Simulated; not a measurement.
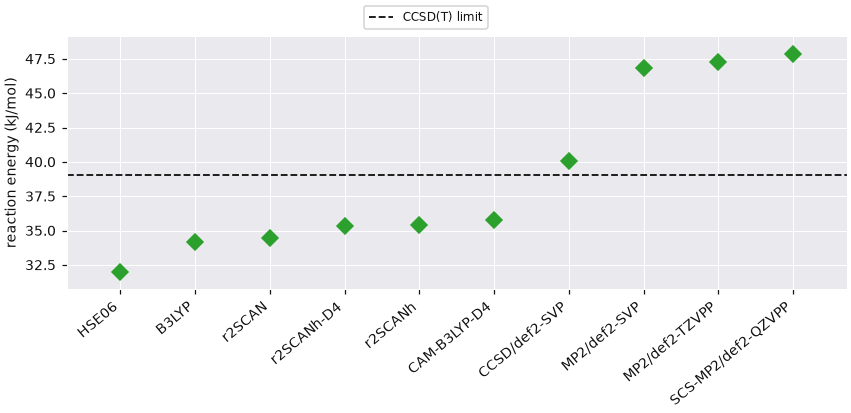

Electronic reaction energy of Ge₂H₆S ([GeH3][S][GeH3]) + CH₆OSi (CO[SiH3]) → CH₈GeOSi (CO[SiH2][GeH3]) + GeH₄S ([SH][GeH3]) (SMILES in brackets) at several levels (functionals in def2-TZVPP unless a basis is named), isolated molecules at PBE0-D4 triple-zeta geometries, minima by their frequencies, no zero-point or thermal terms. The line is frozen-core CCSD(T) at the basis limit (MP2 extrapolated from triple and quadruple zeta, plus CCSD(T) less MP2 in a smaller set). No dispersion term is added to HSE06, B3LYP, r2SCAN and r2SCANh. The distance of CCSD/def2-SVP, MP2/def2-SVP, MP2/def2-TZVPP and SCS-MP2/def2-QZVPP to the limit includes basis error.

Which level comes closest to the line (CCSD(T) limit), and which misses most?

Closest CCSD/def2-SVP (40.1 kJ/mol), against 39.0 kJ/mol; farthest SCS-MP2/def2-QZVPP (47.9 kJ/mol).

Give the values.

```csv
level,kJ/mol,less CCSD(T) limit
HSE06,32.0,−7.0
B3LYP,34.2,−4.9
r2SCAN,34.5,−4.6
r2SCANh-D4,35.3,−3.7
r2SCANh,35.4,−3.6
CAM-B3LYP-D4,35.7,−3.3
CCSD/def2-SVP,40.1,1.1
MP2/def2-SVP,46.9,7.8
MP2/def2-TZVPP,47.2,8.2
SCS-MP2/def2-QZVPP,47.9,8.8
CCSD(T) limit,39.0,0.0
```

Caveats: no scalar relativity up to krypton; outer-core shells are correlated without core-valence functions, which makes the correlated values less sure; one conformer of each flexible molecule.
